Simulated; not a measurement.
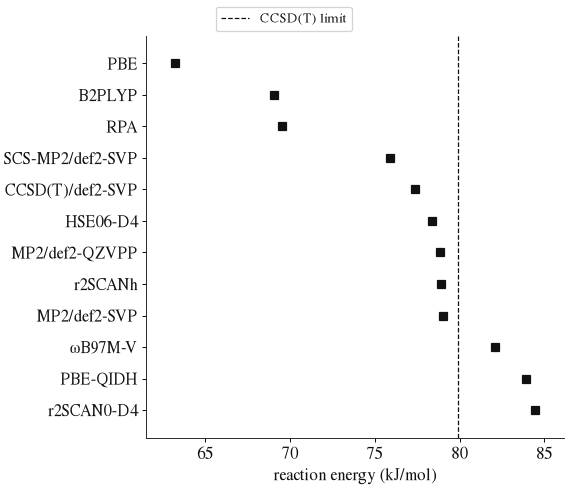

Electronic reaction energy of CH₇BSi₂ ([SiH3]C1B[SiH2]1) + HBr (Br) → CH₄BBrSi (BrC1B[SiH2]1) + SiH₄ ([SiH4]) (SMILES in brackets) at several levels (functionals in def2-TZVPP unless a basis is named), isolated molecules at PBE0-D4 triple-zeta geometries, minima by their frequencies, no zero-point or thermal terms. The line is frozen-core CCSD(T) at the basis limit (MP2 extrapolated from triple and quadruple zeta, plus CCSD(T) less MP2 in a smaller set). B2PLYP, RPA and PBE-QIDH hold a correlation term that converges slowly with the basis, so part of the distance to the limit is basis error. No dispersion term is added to PBE, B2PLYP, r2SCANh and PBE-QIDH. The distance of SCS-MP2/def2-SVP, CCSD(T)/def2-SVP, MP2/def2-QZVPP and MP2/def2-SVP to the limit includes basis error.

Question: What range do the values span, the line included?

Answer: From 63.2 kJ/mol (PBE) to 84.5 kJ/mol (r2SCAN0-D4).

Question: Give the values.

Answer:
```
           level  kJ/mol  less CCSD(T) limit
             PBE    63.2               −16.7
          B2PLYP    69.0               −10.9
             RPA    69.5               −10.4
SCS-MP2/def2-SVP    75.9                −4.0
CCSD(T)/def2-SVP    77.4                −2.6
        HSE06-D4    78.3                −1.6
  MP2/def2-QZVPP    78.9                −1.1
         r2SCANh    78.9                −1.0
    MP2/def2-SVP    79.0                −0.9
         ωB97M-V    82.1                 2.2
        PBE-QIDH    83.9                 4.0
      r2SCAN0-D4    84.5                 4.5
   CCSD(T) limit    79.9                 0.0
```

Note: no scalar relativity up to krypton; outer-core shells are correlated without core-valence functions, which makes the correlated values less sure.
